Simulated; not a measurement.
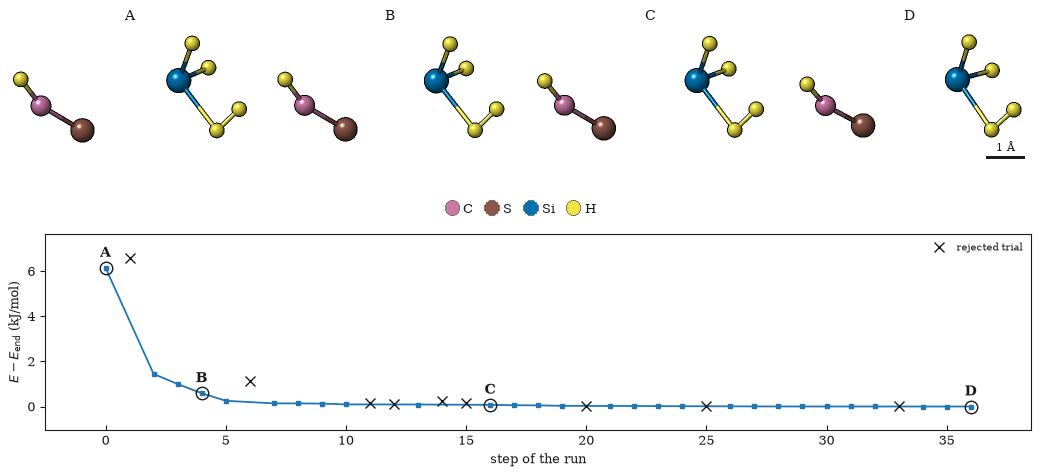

Frames of a relaxation of CH5SSi (charge +1), marked on the history of the run. A ball-and-stick model, seen from a free direction.

Computed with an electronic-structure code, RKS PBE0-D4/def2-TZVP. Settings: force threshold 0.005 eV/Å; at most 200 steps.

**What happens along the run?**

Over 27 accepted moves (36 points after the start) the energy falls by 6.14 kJ/mol. The largest force component goes from 1.3 to 0.0039 eV/Å. The line search rejected the trial steps at points 1, 6, 11, 12, 14, 15, 20, 25 and more of the run, counted from 0. An H atom moves most after the best rigid fit: 0.26 Å. Largest moves by element: H 0.26 Å, S 0.20 Å, C 0.12 Å, Si 0.09 Å. Near-neighbour distances that change, for instance: S–Si 2.916 → 2.822 Å, C–S 1.519 → 1.491 Å, H–H 0.833 → 0.805 Å, C–H 1.099 → 1.079 Å. Bond angles that change, for instance: S–C–H 161.2° → 163.4°. From step 0 to 4: an H atom moves most (0.12 Å), energy −5.56 kJ/mol. From step 4 to 16: S and H atoms move most (0.07 Å), energy −0.52 kJ/mol. From step 16 to 36: an H atom moves most (0.15 Å), energy −0.07 kJ/mol.

```
step  E − E(0), kJ/mol  largest force component, eV/Å      note
   0              0.00                         1.3406          
   1              0.46                         0.7694  rejected
   2             -4.70                         0.3617          
   3             -5.15                         0.2941          
   4             -5.56                         0.2554          
   5             -5.89                         0.1015          
   6             -5.00                         0.3236  rejected
   7             -6.01                         0.0123          
   8             -6.01                         0.0263          
   9             -6.02                         0.0112          
  10             -6.05                         0.0264          
  11             -5.97                         0.1674  rejected
  13             -6.06                         0.0223          
  14             -5.89                         0.1816  rejected
  15             -5.98                         0.0694  rejected
  17             -6.09                         0.0605          
  18             -6.09                         0.0243          
  20             -6.11                         0.0214  rejected
  21             -6.12                         0.0184          
  22             -6.12                         0.0371          
  24             -6.13                         0.0303          
  25             -6.11                         0.0753  rejected
  26             -6.14                         0.0130          
  28             -6.14                         0.0133          
  29             -6.14                         0.0071          
  31             -6.14                         0.0082          
  32             -6.14                         0.0105          
  33             -6.14                         0.0104  rejected
  35             -6.14                         0.0062          
  36             -6.14                         0.0039
```

Time and hardware: the PBE0-D4/def2-TZVP run behind this (8 atoms in its input) took 70 s of wall time on 2 threads of Arm Neoverse V2. The command was `dft run in.yaml --threads 2 --pin off --events-out ev --progress --plain --max-ram 4352MiB`. The host was shared, so the time is rough. The program was a development build.
